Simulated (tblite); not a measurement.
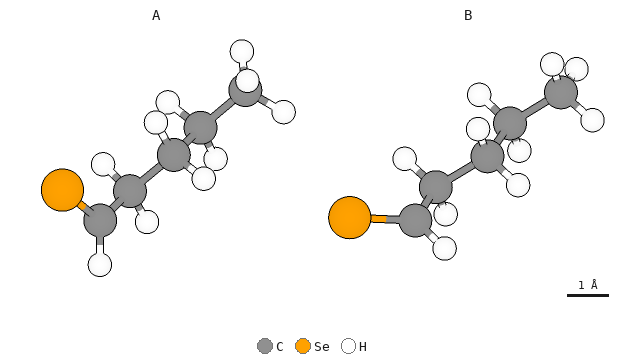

Two geometries of C$_{5}$H$_{10}$Se, drawn at one scale. One is the start of a relaxation, the other its converged end. The picture is a ball-and-stick view, seen from a free direction.

Computed with GFN2-xTB geometry optimisation, gas phase (tblite). 

> Which of the two is the end point?

Structure B is the relaxed one. The atom that moves furthest after the best rigid fit is the Se atom (1.12 Å). Largest moves by element: Se 1.12 Å, H 1.09 Å, C 0.19 Å. Near-neighbour distances that change, for instance: C–Se 1.892 → 1.753 Å, C–H 1.130 → 1.092 Å, C–C 1.491 → 1.524 Å, C–C 1.505 → 1.535 Å. Among the angles between lasting bonds that change: C–C–H 105.1° → 110.6°, C–C–C 106.4° → 111.6°, C–C–H 105.8° → 110.1°. Among other motions, groups turn about C–C by about 65°, C–C by about 45°. Over 129 geometry steps the energy falls by 14.9 kcal/mol.
